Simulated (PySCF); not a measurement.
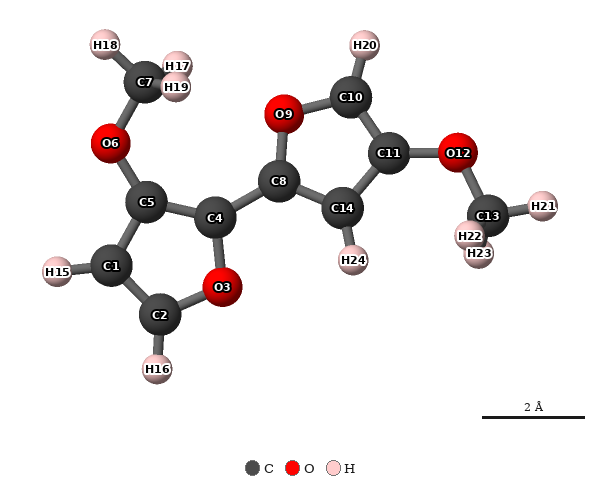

Figure 1. The input geometry (ball-and-stick view, seen at a tilt; atoms are numbered from 1 in the order of the input). Bond lengths as drawn: C–C 1.36 to 1.44 Å, C–H 1.07 to 1.09 Å and C–O 1.34 to 1.41 Å.

## NMR shielding calculation, with input and output: C10H10O4

System: C10H10O4.
Method: GIAO PBE0/pcSseg-1 NMR shielding, non-relativistic, gas phase (PySCF 2.14.0).

The geometry comes from this level: GFN2-xTB. Figures and captions count atoms from 1; the log counts them from 0 in places.

Input file:
```
{"job": {"xc": "PBE0", "basis": "pcSseg-1", "kind": "nmr", "pop": false}, "charge": 0, "multiplicity": 1}
C      3.047907     1.812599     0.349895
C      2.017287     2.693113     0.311358
O      0.852813     2.059786     0.132547
C      1.110740     0.718738     0.039904
C      2.474252     0.520258     0.179521
O      3.266546    -0.571501     0.202674
C      2.679220    -1.850020     0.275489
C     -0.065740    -0.086498    -0.173768
O     -0.012251    -1.359819    -0.611071
C     -1.286063    -1.799469    -0.736618
C     -2.165105    -0.810147    -0.389681
O     -3.514340    -0.944675    -0.412666
C     -4.250169     0.198474    -0.041095
C     -1.374929     0.308031    -0.023964
H      4.089269     2.015001     0.483144
H      1.985039     3.760757     0.399778
H      2.169768    -2.110991    -0.654337
H      3.504369    -2.539962     0.447566
H      1.969240    -1.914237     1.104245
H     -1.436154    -2.804711    -1.068656
H     -5.298778    -0.081853    -0.122137
H     -4.031181     0.495821     0.989410
H     -4.044348     1.039508    -0.710822
H     -1.699125     1.271561     0.308050
```

The first line tells a small driver script what to run in PySCF; the rest is the geometry in Å.

Hardware: 1 CPU thread, shared host.

Launch command:
```bash
OMP_NUM_THREADS=1 python <driver script> task.json out
```

The program's output:
```
coarse grid: 21408 points
cycle   1  E = -686.7998939762  dE =  3.050e+00  |g| = 8.041e-01  |ddm| = 4.873e+00
cycle   2  E = -686.6994350846  dE =  1.005e-01  |g| = 1.113e+00  |ddm| = 1.678e+00
cycle   3  E = -686.9146278256  dE = -2.152e-01  |g| = 1.448e-01  |ddm| = 1.061e+00
cycle   4  E = -686.9182012137  dE = -3.573e-03  |g| = 6.655e-02  |ddm| = 1.843e-01
cycle   5  E = -686.9191547214  dE = -9.535e-04  |g| = 2.099e-02  |ddm| = 7.501e-02
cycle   6  E = -686.9192416718  dE = -8.695e-05  |g| = 7.495e-03  |ddm| = 2.244e-02
cycle   7  E = -686.9192525747  dE = -1.090e-05  |g| = 2.462e-03  |ddm| = 7.470e-03
cycle   8  E = -686.9192539165  dE = -1.342e-06  |g| = 4.518e-04  |ddm| = 2.290e-03
final grid: 210632 points
cycle   9  E = -687.0442922890  dE = -4.469e-05  |g| = 1.885e-02  |ddm| = 5.629e-02
cycle  10  E = -687.0442047522  dE =  8.754e-05  |g| = 2.934e-02  |ddm| = 3.145e-02
cycle  11  E = -687.0443549574  dE = -1.502e-04  |g| = 2.250e-03  |ddm| = 2.070e-02
cycle  12  E = -687.0443560515  dE = -1.094e-06  |g| = 4.884e-04  |ddm| = 2.119e-03
cycle  13  E = -687.0443560930  dE = -4.146e-08  |g| = 2.294e-04  |ddm| = 6.218e-04
cycle  14  E = -687.0443561037  dE = -1.074e-08  |g| = 5.225e-05  |ddm| = 2.294e-04
cycle  15  E = -687.0443561043  dE = -5.296e-10  |g| = 2.079e-05  |ddm| = 6.331e-05
```

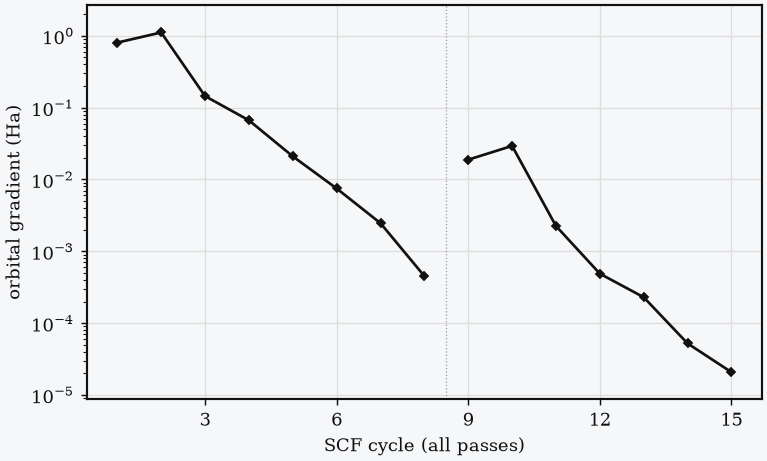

Figure 2. Convergence of the self-consistent field: orbital gradient against the SCF cycle. The dotted line marks the change from a coarse to the final integration grid. The first 8 cycles use a coarse grid, the final grid takes over at cycle 9, and the field converges after 15 cycles in all.

```
converged SCF energy = -687.0443561043

GIAO shielding tensors (ppm)
atom      isotropic    diamagn.    paramagn.     s11        s22        s33       span
  0 C       71.936     262.167    -190.231     -3.802     73.106    146.505    150.307
  1 C       41.960     248.435    -206.475    -38.649     50.702    113.828    152.478
  2 O       72.734     398.960    -326.226    -40.435     30.327    228.311    268.747
  3 C       53.107     255.190    -202.083      9.096     43.542    106.683     97.587
  4 C       33.133     253.510    -220.377     -9.216     15.650     92.966    102.181
  5 O      255.290     390.514    -135.224    160.381    281.973    323.516    163.135
  6 C      124.869     247.944    -123.075     97.667    101.301    175.638     77.972
  7 C       35.960     254.462    -218.502    -27.979     34.762    101.098    129.077
  8 O       73.906     400.179    -326.272    -51.745     21.556    251.908    303.653
  9 C       58.445     249.445    -191.000      2.700     63.150    109.485    106.785
 10 C       27.441     265.422    -237.981    -30.552     20.823     92.053    122.604
 11 O      274.916     391.961    -117.045    188.930    311.797    324.021    135.091
 12 C      128.489     244.206    -115.717    101.980    102.649    180.838     78.859
 13 C       86.639     260.591    -173.952     17.812     77.869    164.237    146.425
 14 H       25.262      31.003      -5.741     22.958     25.874     26.954      3.996
 15 H       24.448      29.417      -4.968     21.326     25.247     26.771      5.445
 16 H       26.735      31.910      -5.176     21.431     27.433     31.340      9.909
 17 H       27.520      27.905      -0.385     22.815     26.410     33.336     10.522
 18 H       27.896      32.357      -4.461     23.904     27.957     31.827      7.923
 19 H       24.504      31.341      -6.838     21.191     25.551     26.768      5.577
 20 H       27.536      25.732       1.804     23.150     25.791     33.666     10.516
 21 H       27.855      29.445      -1.589     24.453     25.800     33.313      8.860
 22 H       27.850      29.094      -1.244     24.355     25.794     33.400      9.045
 23 H       25.128      37.041     -11.914     20.684     24.763     29.936      9.252
```

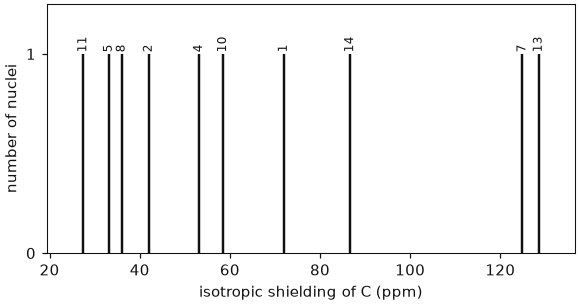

Figure 3. Isotropic shieldings of the carbon nuclei in this fixed geometry, labelled by atom number; shielding grows to the right, so chemical shift grows to the left. The least shielded is C11 (27.4 ppm), the most shielded C13 (128.5 ppm).

Summary:

- outcome: converged
- total energy: −687.044356 hartree
- HOMO: −5.40 eV
- LUMO: −0.62 eV
- dipole moment: 1.37 D
- isotropic shielding, C: 27.4 to 128.5 ppm
- isotropic shielding, O: 72.7 to 274.9 ppm
- isotropic shielding, H: 24.4 to 27.9 ppm
- wall time: 72 s
- peak memory: 1.5 GiB

Hardware: one thread of Arm Neoverse V2. The machine was shared with other jobs.
